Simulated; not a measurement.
# Ta/GaN/Ta: predicting the conductance of a thicker barrier

Set-up. Plane waves with PAW datasets, PBE. Interfaces are relaxed in a short slab (with D3(BJ) where the barrier is layered), set between ideal electrode layers that go on as semi-infinite leads, and the zero-bias conductance G at 300 K comes from T(E) on a typed mesh. The error is the largest of the program's estimates from energy step, mesh, the leads' potential steps and neutrality; its separate bound for narrow resonances between the energies solved isn't counted and can be far larger. The lower electrode is Ta (bcc 001), the upper Ta (bcc 001) and the barrier GaN (zinc blende 001), on a net of side 3.217 Å; d is the distance between the electrodes' last planes.

What is known so far:

```tsv
planes in the barrier	d (Å)	G (S/m²)	error (%)	lead step (meV)
4	7.04	1.60e14	18	26
6	9.31	7.84e13	34	26
8	11.59	1.99e13	42	26
10	13.86	2.75e12	70	26
12	16.14	3.93e11	49	26
14	18.41	7.23e10	62	26
18	22.96	3.88e9	91	26
```

**Question.** A further run has 20 planes, d = 25.24 Å. Fit G ∝ exp(−βd) to the rows shown and predict its conductance.

A: Take y = ln G: 32.71, 31.99, 30.62, 28.64, 26.70, 25.00 and 22.08. The means are d = 14.19 Å and y = 28.25; Σ(Δd Δy) = −127.26 and Σ(Δd)² = 180.33, so the slope is −0.706 Å⁻¹ (β = 0.706 Å⁻¹). At d = 25.24 Å, y = 28.25 − 0.706 × 11.05 = 20.45, or G = 7.60e8 S/m².

**The withheld run.** The run gave 3.99e8 S/m², with an error estimate of 56 % and a lead step of 26 meV. The prediction is 1.91 times that, too high by 91 %. That lies within the runs' own error estimates, carried through the fit.

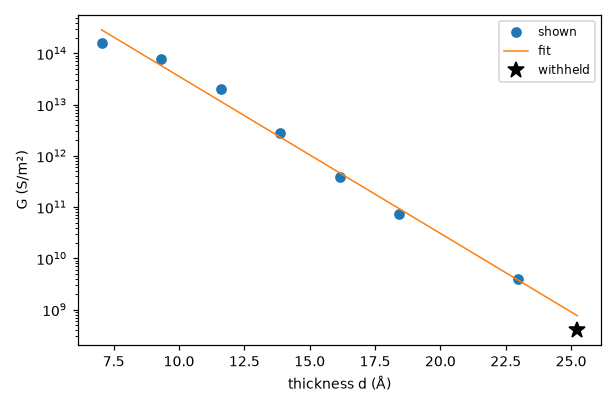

Fit and withheld run.

**Limits.** The interfaces are ideal, one cell wide, strained to a common net and relaxed from one registry with their symmetry kept. PBE's gaps are too small, so true decay constants are likely larger where the Fermi level lies deep in a gap. No spin-orbit coupling, phonons, disorder or image charges enter. The rows shown are chosen by tests on error estimates (under 100 to 120 %), lead steps (under 150 meV, though the program warns over 25), intact interfaces and, for fits, a steady trend in the rows shown; the data set holds 414 series of this kind, and not all pass.

Wall times in the study that this comes from, which may hold more runs than are used here (PBE, cutoff 420 eV), all on 8 threads of Arm Neoverse V2, shared host:

| run | formula | atoms | k-mesh | wall time |
| --- | --- | --- | --- | --- |
| cell relaxation | Ta | 2 | 10×10×9 | 2.8 s |
| relaxation of atoms | Ta2GaN | 16 | 8×8×1 | 2.1 min |
| SCF and transmission | Ta11GaN | 26 | 8×8×1 | 4.4 min |
| SCF and transmission | Ta22Ga3N3 | 28 | 8×8×1 | 4.8 min |
| SCF and transmission | Ta11Ga2N2 | 30 | 8×8×1 | 5.8 min |
| SCF and transmission | Ta22Ga5N5 | 32 | 8×8×1 | 6.2 min |
| SCF and transmission | Ta11Ga3N3 | 34 | 8×8×1 | 6.4 min |
| SCF and transmission | Ta22Ga7N7 | 36 | 8×8×1 | 7 min |
| SCF and transmission | Ta22Ga9N9 | 40 | 8×8×1 | 8.2 min |
| SCF and transmission | Ta11Ga5N5 | 42 | 8×8×1 | 9.5 min |

[Logs are printed without paths, hosts, clocks, repeated set-up lines and the standing remarks that a program may print on its own settings, such as how far it seeks lower states.]
